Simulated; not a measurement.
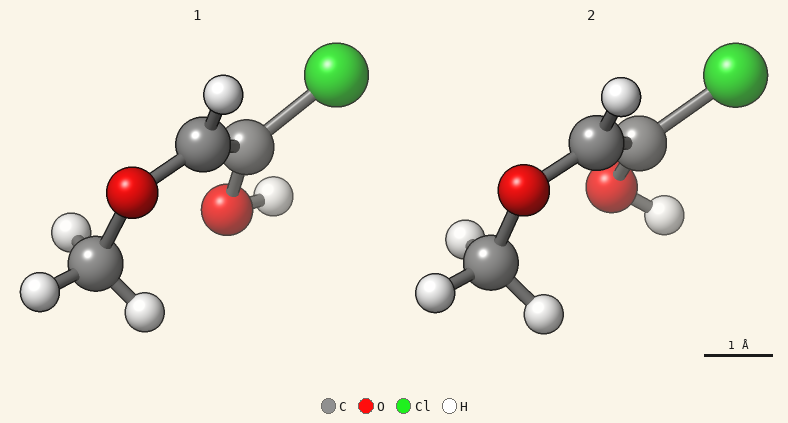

Two geometries of C3H5ClO2 (coarse preliminary run), drawn at one scale. One is the start of a relaxation, the other its converged end. Style: ball-and-stick. Shown from a free direction.

All numbers below come from RKS PBE-D4/def2-SVP. Set-up: force threshold 0.03 eV/Å; at most 200 steps.

Q: Which of the two is the end point?

A: Structure 2 is the relaxed one. The start comes from a force field. After 12 accepted moves (15 points after the start) the energy has fallen by 10.3 kcal/mol. Largest force component: 3.4 eV/Å at the start, 0.0083 eV/Å at the end. The line search rejected the trial steps at points 9, 12, 14 of the run, counted from 0. An O atom moves most after the best rigid fit: 0.40 Å. Largest moves by element: O 0.40 Å, H 0.31 Å, Cl 0.10 Å, C 0.07 Å. Some distances before and after: C–H 1.040 → 1.112 Å, C–C 1.419 → 1.358 Å, C–O 1.481 → 1.421 Å, C–H 1.061 → 1.110 Å. Bond angles that change, for instance: C–O–H 101.3° → 108.1°, H–C–H 114.1° → 108.4°, O–C–Cl 120.2° → 115.1°. Among other motions, groups turn about C–O by about 45°.

The run behind this (11 atoms in its input) took 21 s of wall time on 4 threads of Arm Neoverse V1. The command was `dft run in.yaml --threads 4 --pin off --events-out ev --progress --plain --max-ram 10444MiB`. The host was shared, and the program was a development build.
